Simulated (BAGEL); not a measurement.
**SiHBrO (SMILES O[Si]Br): HF/6-31G(d) (density fitting with qzvpp-jkfit, spherical functions)**

What is the vertical ionisation energy of SiHBrO at HF/6-31G* (density fitting with qzvpp-jkfit, spherical functions)? 

Program for the calculation: BAGEL 1.2.2.

4 further runs of the same task are left out: 2 that didn't finish, 2 set aside as unsound or not needed.

## 1. Starting point

SiHBrO: 4 atoms, total charge 0, spin state singlet. SMILES: `O[Si]Br`. The shape is that of a PBE0-D4/def2-TZVP optimisation.

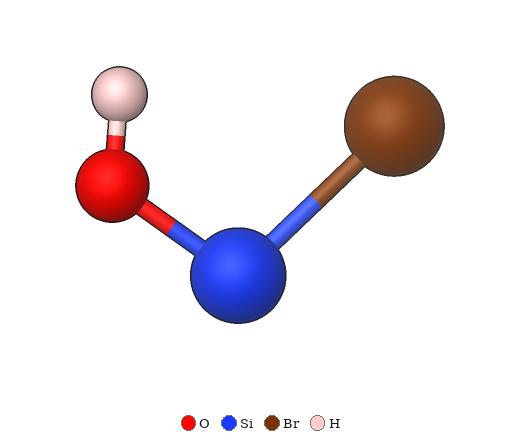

Viewed from a chosen angle; oxygen red, silicon blue, bromine brown, hydrogen pink.

## 2. The energy at HF/6-31G(d) (density fitting with qzvpp-jkfit, spherical functions)

The input, hf.json:

```json
{ "bagel" : [

{
  "title" : "molecule",
  "basis" : "6-31gs.json",
  "df_basis" : "qzvpp-jkfit",
  "angstrom" : "true",
  "geometry" : [
    { "atom" : "O", "xyz" : [   -0.885200,    0.465100,   -0.454500 ] },
    { "atom" : "Si", "xyz" : [   -0.590500,   -0.799600,    0.539800 ] },
    { "atom" : "Br", "xyz" : [    1.692600,   -0.725200,    0.691600 ] },
    { "atom" : "H", "xyz" : [   -0.161400,    0.999400,   -0.797200 ] }
  ]
},
{
  "title" : "hf"
},
{
  "title" : "print",
  "file" : "orbitals.molden",
  "orbitals" : "true"
}

]}
```

The basis set 6-31G* is read from a file made from the Basis Set Exchange's data (not shown).

The run is started by

```
BAGEL_NUM_THREADS=1 BAGEL hf.json > hf.out
```

Standard output:

```text
* using 1 threads per process

  ===============================================================
  ===============================================================

  *** Geometry ***

  { "atom" : "O", "xyz" : [     -1.672786,      0.878912,     -0.858881 ] },
  { "atom" : "Si", "xyz" : [     -1.115883,     -1.511025,      1.020074 ] },
  { "atom" : "Br", "xyz" : [      3.198550,     -1.370429,      1.306935 ] },
  { "atom" : "H", "xyz" : [     -0.305002,      1.888592,     -1.506490 ] },

  Number of auxiliary basis functions:      489

  Since a DF basis is specified, we compute 2- and 3-index integrals:
    o Being stored without compression. Storage requirement is 0.017 GB

  Number of basis functions:       66
  Number of electrons      :       58

    * METHOD: MOLECULE                             0.25

  *** RHF ***

  === Nuclear Repulsion ===
   211.8400141371

      * DIIS with orbital gradients will be used.

  === RHF iteration (6-31gs.json) ===
      0      -2936.34753943          0.02135322           0.07
      1      -2936.44472906          0.01564268           0.06
      2      -2936.51930953          0.00121672           0.06
      3      -2936.52059079          0.00052828           0.07
      4      -2936.52075966          0.00014947           0.06
      5      -2936.52078749          0.00004674           0.06
      6      -2936.52079114          0.00001600           0.07
      7      -2936.52079150          0.00000296           0.07
      8      -2936.52079151          0.00000091           0.07
      9      -2936.52079151          0.00000038           0.06
     10      -2936.52079151          0.00000008           0.06
     11      -2936.52079151          0.00000003           0.06
     12      -2936.52079151          0.00000001           0.06
     13      -2936.52079151          0.00000000           0.07
    * SCF iteration converged.

    * Permanent dipole moment:
           (    0.304849,    -0.317296,     0.270716) a.u.

    * METHOD: HF                                   1.13

    * METHOD: PRINT                                0.01

  ===============================================================
```

Wall time 1.5 s (1 thread of Arm Neoverse V1, shared host); peak memory 0.1 GiB.

## 3. The doublet cation

The input, input.json:

```json
{ "bagel" : [

{
  "title" : "molecule",
  "basis" : "6-31gs.json",
  "df_basis" : "qzvpp-jkfit",
  "angstrom" : true,
  "geometry" : [
    { "atom" : "O", "xyz" : [   -0.885200,    0.465100,   -0.454500 ] },
    { "atom" : "Si", "xyz" : [   -0.590500,   -0.799600,    0.539800 ] },
    { "atom" : "Br", "xyz" : [    1.692600,   -0.725200,    0.691600 ] },
    { "atom" : "H", "xyz" : [   -0.161400,    0.999400,   -0.797200 ] }
  ]
},
{ "title" : "uhf", "charge" : 1, "nopen" : 1 },
{ "title" : "print", "file" : "orbitals.molden", "orbitals" : true }

]}
```

The basis set 6-31G* is read from a file made from the Basis Set Exchange's data (not shown).

The run is started by

```
BAGEL_NUM_THREADS=1 BAGEL input.json > input.out
```

Standard output:

```text
* using 1 threads per process

  ===============================================================
  ===============================================================

  *** Geometry ***

  { "atom" : "O", "xyz" : [     -1.672786,      0.878912,     -0.858881 ] },
  { "atom" : "Si", "xyz" : [     -1.115883,     -1.511025,      1.020074 ] },
  { "atom" : "Br", "xyz" : [      3.198550,     -1.370429,      1.306935 ] },
  { "atom" : "H", "xyz" : [     -0.305002,      1.888592,     -1.506490 ] },

  Number of auxiliary basis functions:      489

  Since a DF basis is specified, we compute 2- and 3-index integrals:
    o Being stored without compression. Storage requirement is 0.017 GB

  Number of basis functions:       66
  Number of electrons      :       58

    * METHOD: MOLECULE                             0.25

  *** Open-shell HF ***

  === Nuclear Repulsion ===
   211.8400141371

      * DIIS with orbital gradients will be used.

  === UHF iteration (6-31gs.json) ===
      0      -2935.97627538          0.04319470           0.14
      1      -2936.09720054          0.03283170           0.14
      2      -2936.14598105          0.02280138           0.14
      3      -2936.18705859          0.00125530           0.14
      4      -2936.18789251          0.00061203           0.14
      5      -2936.18812806          0.00020454           0.14
      6      -2936.18819496          0.00011842           0.14
      7      -2936.18822345          0.00008983           0.14
      8      -2936.18824612          0.00005939           0.14
      9      -2936.18825817          0.00002866           0.14
     10      -2936.18826081          0.00001091           0.14
     11      -2936.18826103          0.00000691           0.14
     12      -2936.18826116          0.00000414           0.14
     13      -2936.18826123          0.00000249           0.14
     14      -2936.18826126          0.00000137           0.14
     15      -2936.18826127          0.00000062           0.14
     16      -2936.18826127          0.00000032           0.14
     17      -2936.18826127          0.00000013           0.14
     18      -2936.18826127          0.00000007           0.14
     19      -2936.18826127          0.00000005           0.14
     20      -2936.18826127          0.00000003           0.14
     21      -2936.18826127          0.00000001           0.14
     22      -2936.18826127          0.00000001           0.14
    * SCF iteration converged.

    * S^2 (UHF) is 0.7833

    * Permanent dipole moment:
           (    1.670104,     0.248809,    -0.037501) a.u.

    * METHOD: UHF                                  3.45

    * METHOD: PRINT                                0.01

  ===============================================================
```

Wall time 3.9 s (1 thread of Arm Neoverse V1, shared host); peak memory 0.1 GiB.

## 4. Summary of results

Level: HF/6-31G* (density fitting with qzvpp-jkfit, spherical functions).

| quantity | value |
| --- | --- |
| singlet SiHBrO: total energy | -2936.52079 Eh |
| singlet SiHBrO: dipole moment | 1.31 D |
| singlet SiHBrO: HOMO energy | -9.95 eV |
| singlet SiHBrO: LUMO energy | 0.97 eV |
| singlet SiHBrO: HOMO–LUMO gap | 10.92 eV |
| doublet cation: total energy | -2936.18826 Eh |
| doublet cation: ⟨S²⟩ | 0.783 |
| vertical ionisation energy (to the doublet cation) | 9.049 eV |

**Reading.** Removing an electron at fixed nuclei costs 9.05 eV (209 kcal/mol). −ε(HOMO) before ionisation, 9.95 eV, is 0.91 eV above this ionisation energy.
